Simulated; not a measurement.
**Saddle-point search, with input and output: SiH5Cl2OF (part 2 of 2)**

The same run, continued: SiH5Cl2OF; RHF/STO-3G. The run did not end well.

Geometry of the input (Å):
```
Si -0.8491  0.7188  -0.2492
Cl -0.7980  -1.8571  -0.7066
H  -0.8112  0.8120  -1.7927
H  -2.0604  0.2975  0.5620
Cl -0.8631  2.7778  0.0760
H  1.1806  -0.6347  0.4697
O  0.7341  0.4653  0.3887
H  0.6946  -2.0520  -0.0294
F  1.6172  -1.7484  0.4223
H  1.0937  1.1553  0.7676
```

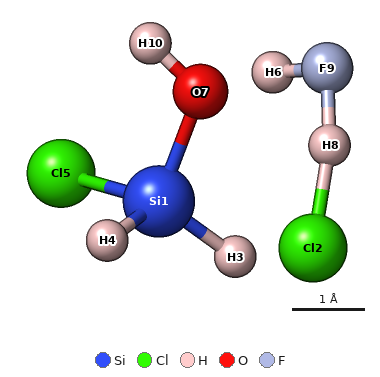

The geometry at step 17 of the log (ball-and-stick view, seen at a tilt; atoms are numbered from 1 in the order of the input).

Log, continued
```
saddle step  38: F+E_penalty+E_count = -37268.51671203 eV  max|allowed force component| = 2.774e-1 eV/Å  curvature = +0.4107 eV/Å²  mode residual = 1.19e0 eV/Å²  Δτ_max = 0.0592 Å  (1 rotations, 4 force calls, 76 SCF iters)  cluster: 3 rotations left out, max|force component along them| = 1.390e-6 eV/Å
saddle step  39: F+E_penalty+E_count = -37268.50235322 eV  max|allowed force component| = 4.588e-1 eV/Å  curvature = +0.4364 eV/Å²  mode residual = 1.11e0 eV/Å²  Δτ_max = 0.0708 Å  (1 rotations, 4 force calls, 77 SCF iters)  cluster: 3 rotations left out, max|force component along them| = 1.575e-6 eV/Å
the calculation of the forces begins
reference -37268.48209193 eV, -1369.5914553939 hartree; 35, 35 occupied and 7, 7 virtual orbitals, 561 factors
these checks for a lower state are left out or cut short: stability, starts, cluster_reference, orbital_swaps, neighbouring_geometries, increment
561 factors; integrals over basis functions are off by at most 3.6e-5 eV
mean field evaluation 1056: about -37268.4904 eV, gradient 6.8e-4 eV
mean field -37268.49042343 eV, -1369.5917615710 hartree, gradient 4.4e-6 eV, S^2 0.000000; 0 other end points of the search recorded, 0 dependent functions left out
the calculation of the forces begins
reference -37268.49042343 eV, -1369.5917615710 hartree; 35, 35 occupied and 7, 7 virtual orbitals, 561 factors
saddle step  40: F+E_penalty+E_count = -37268.48752320 eV  max|allowed force component| = 2.531e-1 eV/Å  curvature = +0.4043 eV/Å²  mode residual = 1.22e0 eV/Å²  Δτ_max = 0.0577 Å  (1 rotations, 4 force calls, 76 SCF iters)  cluster: 3 rotations left out, max|force component along them| = 1.458e-6 eV/Å
Error: the saddle search did not converge after 40 steps: max|allowed force component| = 2.53e-1 eV/Å (threshold 1.0e-1). At the last step the curvature along the mode is +0.404 eV/Å² (extrapolated from the last rotation, not read by a force call), not resolved as negative, so the search is still climbing. That curvature's residual is 1.22e0 eV/Å². Where the curvature misses the negative of `saddle.curvature_tol` by less than that, a larger `saddle.rotation.max_rotations` or a tighter `saddle.rotation.residual_tol` may find a negative one. To go on, start nearer the saddle, give a better `saddle.mode_guess`, or set a larger `saddle.max_steps` (a set value also replaces the default of 250 for a search that goes on from a second negative curvature), or search again from the last step's geometry and mode. From 30 of its steps before the last this search moved with no negative curvature along its mode to follow. A search started from a geometry of this one does not count those moves and, where it converges, warns only of its own. With `saddle.order_check` unset, a search from the last step can check the order less strictly than this one. `saddle.order_check: true` asks for the full check and warns where it cannot tell. Where this run's directory can be resumed (`checkpoint.write`), a resume goes on for up to `saddle.max_steps` more
F+E_penalty+E_count at the last step = -37268.48752320 eV
to start another search from the last step: its geometry and its mode (saddle.mode_guess, Cartesian), with saddle.order_check: true (the message says why):
  atoms:
    - { symbol: Si, position_ang: [-0.75729407, 1.31055012, -0.19270765] }
    - { symbol: Cl, position_ang: [-0.30220040, -3.54333029, -0.49398675] }
    - { symbol: H, position_ang: [-0.75352615, 0.83003202, -1.52950425] }
    - { symbol: H, position_ang: [-1.84711711, 0.87722368, 0.61183202] }
    - { symbol: Cl, position_ang: [-0.78856247, 3.38938206, -0.21198731] }
    - { symbol: H, position_ang: [1.07154550, -0.58727989, 0.14740658] }
    - { symbol: O, position_ang: [0.66600237, 0.71736243, 0.48331671] }
    - { symbol: H, position_ang: [0.56568618, -2.45241674, -0.26945260] }
    - { symbol: F, position_ang: [1.36152189, -1.49509410, -0.08329021] }
    - { symbol: H, position_ang: [0.72244925, 0.88816472, 1.44689645] }
  mode_guess:
    - [0.09495697, 0.18678153, 0.04764450]
    - [0.32816871, -0.63080574, 0.02797843]
    - [0.11989155, 0.09888648, 0.08131008]
    - [0.12197176, 0.15417658, 0.06016941]
    - [-0.12825018, 0.18417434, -0.12566203]
    - [-0.08851093, 0.04429229, -0.07493731]
    - [0.09352348, 0.21446232, 0.08584510]
    - [-0.18948753, -0.26387373, -0.08977938]
    - [-0.25672067, 0.03429375, -0.14829550]
    - [-0.09554317, -0.02238781, 0.13572672]
  order_check: true
```

Trajectory as extended XYZ (Å, eV, eV/Å), 11 of the 40 frames kept, from step=1 to step=40
```
10
Properties=species:S:1:pos:R:3:forces:R:3 step=1 energy=-37267.60301
Si   -0.8491    0.7188   -0.2492   -1.9236  -1.2755  -2.7924
Cl   -0.7980   -1.8571   -0.7066    0.5816   0.5219   0.4285
H    -0.8112    0.8120   -1.7927   -0.1578  -0.6002   2.9703
H    -2.0604    0.2975    0.5620    2.0861   0.6190  -1.1121
Cl   -0.8631    2.7778    0.0760    0.2017   1.0541   0.6086
H     1.1806   -0.6347    0.4697    1.5122  -0.0009   0.1208
O     0.7341    0.4653    0.3887   -4.9207 -10.4549  -4.5041
H     0.6946   -2.0520   -0.0294    1.4563  -0.0764   0.4211
F     1.6172   -1.7484    0.4223   -3.4331   2.3999  -0.6928
H     1.0937    1.1553    0.7676    4.5973   7.8131   4.5522
10
Properties=species:S:1:pos:R:3:forces:R:3 step=5 energy=-37268.39625
Si   -0.8439    0.7547   -0.2890   -0.1713   0.1264  -0.1107
Cl   -0.7674   -1.9333   -0.7018    0.0873   0.4176   0.1293
H    -0.8296    0.6918   -1.7119   -0.0771   0.0265   0.1458
H    -1.9300    0.2956    0.5126    0.1105   0.1197  -0.1099
Cl   -0.8489    2.8424    0.0870    0.0951  -0.1615   0.0355
H     1.1500   -0.7120    0.3795    2.3535   1.1330   1.3712
O     0.6998    0.4372    0.3877   -0.5893  -0.7755  -0.3311
H     0.6480   -1.9336   -0.0414    0.2030  -2.1143  -0.3305
F     1.5872   -1.7152    0.4077   -2.0740   2.1267  -0.5401
H     1.0732    1.2070    0.8781    0.0622  -0.8985  -0.2594
10
Properties=species:S:1:pos:R:3:forces:R:3 step=9 energy=-37268.82605
Si   -0.8455    0.7640   -0.2945   -0.0094  -0.0021   0.0107
Cl   -0.7862   -1.9625   -0.7031   -0.0364   0.2156   0.0234
H    -0.8462    0.6821   -1.7111   -0.0272   0.0262  -0.0183
H    -1.9228    0.3087    0.5087   -0.0567   0.0497  -0.0010
Cl   -0.8388    2.8538    0.0744    0.0967  -0.2303   0.0083
H     1.2530   -0.6382    0.4262   -0.0884   0.2684   0.0947
O     0.6883    0.4262    0.3836   -0.1627   0.0119  -0.0988
H     0.6413   -2.0079   -0.0662    0.1147  -0.1184  -0.0089
F     1.5337   -1.6499    0.3828    0.1451  -0.1945   0.0129
H     1.0617    1.1582    0.9078    0.0243  -0.0265  -0.0230
10
Properties=species:S:1:pos:R:3:forces:R:3 step=13 energy=-37268.77933
Si   -0.8354    0.8579   -0.2877    0.0202   0.0463  -0.0497
Cl   -0.7904   -2.1250   -0.6265    0.1897   0.1179   0.1035
H    -0.8456    0.6129   -1.6872    0.0327   0.0345   0.0212
H    -1.9041    0.3955    0.5220   -0.0907  -0.0077   0.0375
Cl   -0.7991    2.9438   -0.0281   -0.0080  -0.1325  -0.0146
H     1.2578   -0.6171    0.3409    0.1053  -0.0585   0.0955
O     0.6776    0.4671    0.3848   -0.0022   0.1267   0.1269
H     0.6610   -2.0381   -0.1192    0.0096   0.0801   0.0130
F     1.5866   -1.6016    0.2713   -0.2152  -0.0631  -0.1298
H     0.9302    1.0390    1.1383   -0.0413  -0.1438  -0.2034
10
Properties=species:S:1:pos:R:3:forces:R:3 step=17 energy=-37268.75380
Si   -0.8100    0.9456   -0.2707    0.0174   0.0392   0.0367
Cl   -0.7715   -2.3324   -0.6266   -0.0561   0.0531   0.0126
H    -0.8111    0.6105   -1.6498    0.0342   0.0339  -0.0613
H    -1.8642    0.4186    0.5227   -0.0586   0.0350   0.0451
Cl   -0.8506    3.0267   -0.0596    0.0053  -0.1490  -0.0236
H     1.2753   -0.6291    0.3163    0.0127  -0.0028   0.0460
O     0.6960    0.5298    0.3867   -0.0080  -0.0828  -0.0121
H     0.6011   -2.0698   -0.1460    0.1323  -0.0166   0.0176
F     1.5681   -1.5965    0.2366   -0.1012   0.1302  -0.0376
H     0.9055    1.0311    1.1990    0.0220  -0.0401  -0.0233
10
Properties=species:S:1:pos:R:3:forces:R:3 step=21 energy=-37268.72384
Si   -0.7855    1.0101   -0.2564   -0.0436   0.0461   0.0172
Cl   -0.7460   -2.5406   -0.6261   -0.1096   0.0617  -0.0029
H    -0.7761    0.6250   -1.6232    0.0176   0.0134  -0.0508
H    -1.8288    0.4649    0.5411   -0.0530   0.0167   0.0260
Cl   -0.8889    3.0882   -0.0981    0.0508  -0.1268  -0.0092
H     1.2566   -0.6184    0.2851    0.0347   0.0289   0.0646
O     0.7165    0.5879    0.3965   -0.0410  -0.1173  -0.0045
H     0.5686   -2.1158   -0.1706    0.1774   0.0067   0.0274
F     1.5389   -1.5776    0.1976   -0.0615   0.1131  -0.0275
H     0.8833    1.0108    1.2626    0.0282  -0.0424  -0.0402
10
Properties=species:S:1:pos:R:3:forces:R:3 step=24 energy=-37268.69432
Si   -0.7716    1.0550   -0.2468   -0.0452  -0.0109   0.0037
Cl   -0.7193   -2.6951   -0.6233   -0.0448   0.0801   0.0176
H    -0.7568    0.6410   -1.6057    0.0012   0.0152  -0.0412
H    -1.8089    0.5059    0.5564   -0.0629   0.0160   0.0135
Cl   -0.9057    3.1307   -0.1261    0.0805  -0.1020   0.0060
H     1.2473   -0.6021    0.2682   -0.1170   0.0721   0.0062
O     0.7270    0.6249    0.4056   -0.0517  -0.0688   0.0493
H     0.5509   -2.1571   -0.1894    0.1289   0.1142   0.0299
F     1.5110   -1.5579    0.1661    0.0886  -0.1038  -0.0207
H     0.8645    0.9893    1.3036    0.0223  -0.0120  -0.0642
10
Properties=species:S:1:pos:R:3:forces:R:3 step=28 energy=-37268.64816
Si   -0.7596    1.1153   -0.2331   -0.0474  -0.0354  -0.0010
Cl   -0.6559   -2.9060   -0.6075   -0.0119   0.1147   0.0313
H    -0.7386    0.6727   -1.5832   -0.0247   0.0062  -0.0344
H    -1.7982    0.5785    0.5769   -0.0824   0.0087  -0.0077
Cl   -0.9068    3.1897   -0.1614    0.1145  -0.0799   0.0295
H     1.2135   -0.5874    0.2382   -0.0979   0.0212   0.0108
O     0.7288    0.6640    0.4249   -0.0885  -0.1192   0.0186
H     0.5418   -2.2154   -0.2130    0.0911   0.1273   0.0209
F     1.4786   -1.5374    0.1148    0.1145  -0.0624  -0.0093
H     0.8350    0.9606    1.3519    0.0326   0.0187  -0.0586
10
Properties=species:S:1:pos:R:3:forces:R:3 step=32 energy=-37268.59756
Si   -0.7547    1.1782   -0.2191   -0.0614  -0.0534  -0.0104
Cl   -0.5635   -3.1211   -0.5804    0.0036   0.1453   0.0396
H    -0.7343    0.7151   -1.5623   -0.0455   0.0018  -0.0362
H    -1.8052    0.6675    0.5925   -0.0944   0.0059  -0.0205
Cl   -0.8842    3.2535   -0.1881    0.1429  -0.0724   0.0513
H     1.1736   -0.5795    0.2087   -0.0995   0.0185   0.0195
O     0.7170    0.6903    0.4457   -0.1093  -0.1323   0.0297
H     0.5432   -2.2844   -0.2353    0.0621   0.1398   0.0187
F     1.4455   -1.5193    0.0561    0.1618  -0.0828  -0.0073
H     0.8014    0.9342    1.3907    0.0398   0.0295  -0.0845
10
Properties=species:S:1:pos:R:3:forces:R:3 step=36 energy=-37268.54392
Si   -0.7547    1.2436   -0.2056   -0.0703  -0.0637  -0.0181
Cl   -0.4449   -3.3352   -0.5429    0.0052   0.1731   0.0457
H    -0.7405    0.7682   -1.5443   -0.0633  -0.0024  -0.0398
H    -1.8230    0.7682    0.6041   -0.1014   0.0023  -0.0293
Cl   -0.8438    3.3208   -0.2047    0.1658  -0.0728   0.0708
H     1.1263   -0.5796    0.1787   -0.1059   0.0547   0.0401
O     0.6954    0.7075    0.4653   -0.1305  -0.1454   0.0208
H     0.5517   -2.3641   -0.2545    0.0448   0.1508   0.0207
F     1.4078   -1.5055   -0.0089    0.2077  -0.1344  -0.0203
H     0.7642    0.9106    1.4214    0.0479   0.0378  -0.0906
10
Properties=species:S:1:pos:R:3:forces:R:3 step=40 energy=-37268.48752
Si   -0.7573    1.3106   -0.1927   -0.0776  -0.0691  -0.0266
Cl   -0.3022   -3.5433   -0.4940   -0.0015   0.2001   0.0531
H    -0.7535    0.8300   -1.5295   -0.0777  -0.0068  -0.0435
H    -1.8471    0.8772    0.6118   -0.1038  -0.0022  -0.0350
Cl   -0.7886    3.3894   -0.2120    0.1842  -0.0777   0.0881
H     1.0715   -0.5873    0.1474   -0.1197   0.1348   0.0794
O     0.6660    0.7174    0.4833   -0.1496  -0.1488   0.0193
H     0.5657   -2.4524   -0.2695    0.0370   0.1584   0.0226
F     1.3615   -1.4951   -0.0833    0.2531  -0.2275  -0.0586
H     0.7224    0.8882    1.4469    0.0557   0.0388  -0.0989
```

What the run reported

```json
{"quantity": "outcome", "value": "not converged"}
{"quantity": "hardware", "value": "8 threads of Intel Xeon @ 2.80GHz, 23 GiB of memory available, shared host"}
{"quantity": "wall time", "value": "21 s (CPU time 2.1 min)"}
{"quantity": "peak memory", "value": "0.58 GiB"}
```

What went wrong

The run did not converge: “the saddle search did not converge after 40 steps: max|allowed force component| = 2.53e-1 eV/Å (threshold 1.0e-1). At the last step the curvature along the mode is +0.404 eV/Å² (extrapolated from the last rotation, not read by a force call), not resolved as negative, so the search is still climbing. That curvature's residual is 1.22e0 eV/Å² …” Its last values aren't those of a finished run.
